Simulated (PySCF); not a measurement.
## NMR shielding calculation of C4H2F2O2

- system: C4H2F2O2
- method: GIAO PBE0/pcSseg-0 NMR shielding, non-relativistic, gas phase (PySCF 2.14.0)

The geometry comes from this level: GFN2-xTB. It belongs to a series of runs on one base structure; here: PBE0/pcSseg-0; conv 1e-08. Figures and captions count atoms from 1; the log counts them from 0 in places.

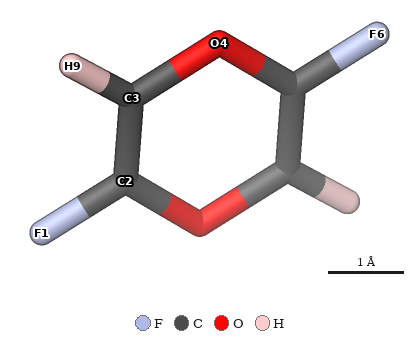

Fig. 1: The input geometry (stick view, seen at a tilt; atoms are numbered from 1 in the order of the input).

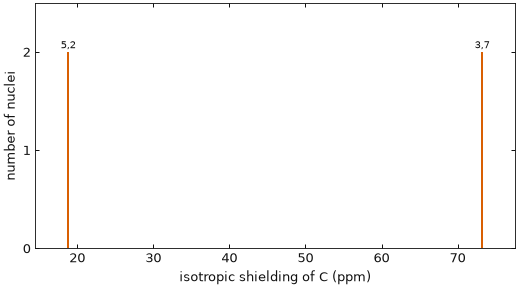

Fig. 2: Isotropic shieldings of the carbon nuclei in this fixed geometry, labelled by atom number; shielding grows to the right, so chemical shift grows to the left. The least shielded is C5 (18.8 ppm), the most shielded C7 (73.2 ppm).

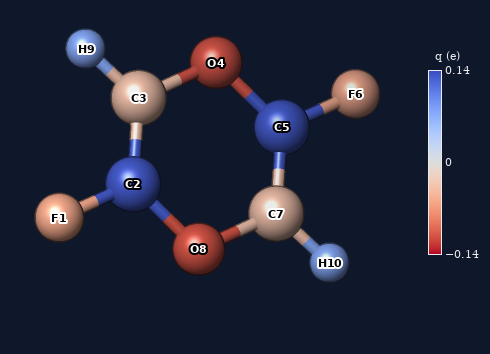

Fig. 3: Hirshfeld charges, as the colour of each atom (ball-and-stick view, seen at a tilt; atoms are numbered from 1 in the order of the input). By element: F −0.06, C −0.04 to +0.13, O −0.11 and H +0.07 e.

These pictures come from the run below.

### Input
```
{"job": {"kind": "nmr", "xc": "PBE0", "basis": "pcSseg-0", "pop": true, "scf": {"conv": 1e-08}}, "charge": 0, "multiplicity": 1}
F     -2.243231    -1.361204     0.123214
C     -1.128625    -0.642737     0.058192
C     -1.149602     0.678465    -0.012580
O      0.020759     1.438225    -0.082033
C      1.130593     0.643543    -0.063694
F      2.245026     1.362533    -0.127846
C      1.151279    -0.677618     0.008370
O     -0.019046    -1.437764     0.075116
H     -2.043559     1.272697    -0.022826
H      2.045290    -1.271486     0.021559
```

The first line tells a small driver script what to run in PySCF; the rest is the geometry in Å.

Launch command:
```bash
OMP_NUM_THREADS=1 python <driver script> task.json out
```

### Output
```
final grid: 101200 points
cycle   1  E = -501.8310097369  dE =  1.768e+00  |g| = 8.006e-01  |ddm| = 3.712e+00
cycle   2  E = -501.6877006438  dE =  1.433e-01  |g| = 1.235e+00  |ddm| = 1.897e+00
cycle   3  E = -501.9644495023  dE = -2.767e-01  |g| = 2.462e-02  |ddm| = 1.025e+00
cycle   4  E = -501.9644432122  dE =  6.290e-06  |g| = 2.863e-02  |ddm| = 5.625e-02
cycle   5  E = -501.9645827728  dE = -1.396e-04  |g| = 3.233e-03  |ddm| = 2.568e-02
cycle   6  E = -501.9645844869  dE = -1.714e-06  |g| = 7.136e-04  |ddm| = 3.212e-03
cycle   7  E = -501.9645846157  dE = -1.288e-07  |g| = 1.049e-04  |ddm| = 9.078e-04
cycle   8  E = -501.9645846157  dE = -6.401e-11  |g| = 1.106e-04  |ddm| = 2.206e-04
cycle   9  E = -501.9645846187  dE = -2.931e-09  |g| = 1.457e-05  |ddm| = 1.331e-04
converged SCF energy = -501.9645846187

GIAO shielding tensors (ppm)
atom      isotropic    diamagn.    paramagn.     s11        s22        s33       span
  0 F      301.890     466.212    -164.321    266.949    296.104    342.617     75.668
  1 C       18.823     249.301    -230.479    -58.659     51.169     63.958    122.617
  2 C       73.223     253.514    -180.291     14.316     91.617    113.735     99.419
  3 O      240.239     409.354    -169.115    141.848    279.886    298.985    157.137
  4 C       18.805     249.315    -230.510    -58.673     51.152     63.937    122.609
  5 F      301.857     466.197    -164.340    266.934    296.112    342.524     75.589
  6 C       73.229     253.502    -180.273     14.350     91.582    113.755     99.405
  7 O      240.318     409.336    -169.018    141.950    279.933    299.070    157.120
  8 H       26.910      27.368      -0.457     24.426     27.473     28.832      4.406
  9 H       26.915      27.368      -0.453     24.430     27.478     28.837      4.407
```

### Summary

```json
{"quantity": "outcome", "value": "converged"}
{"quantity": "total energy", "value": "−501.964585 hartree"}
{"quantity": "HOMO", "value": "−6.38 eV"}
{"quantity": "LUMO", "value": "−0.64 eV"}
{"quantity": "dipole moment", "value": "0.00 D"}
{"quantity": "isotropic shielding, F", "value": "301.9 ppm"}
{"quantity": "isotropic shielding, C", "value": "18.8 to 73.2 ppm"}
{"quantity": "isotropic shielding, O", "value": "240.2 to 240.3 ppm"}
{"quantity": "isotropic shielding, H", "value": "26.9 ppm"}
{"quantity": "hardware", "value": "1 CPU thread, shared host"}
{"quantity": "wall time", "value": "5.3 s"}
{"quantity": "peak memory", "value": "0.47 GiB"}
```

### Remarks

Settings chosen away from the usual ones: PBE0/pcSseg-0; conv 1e-08.

Hardware: one thread of Arm Neoverse V1. The machine was shared with other jobs.
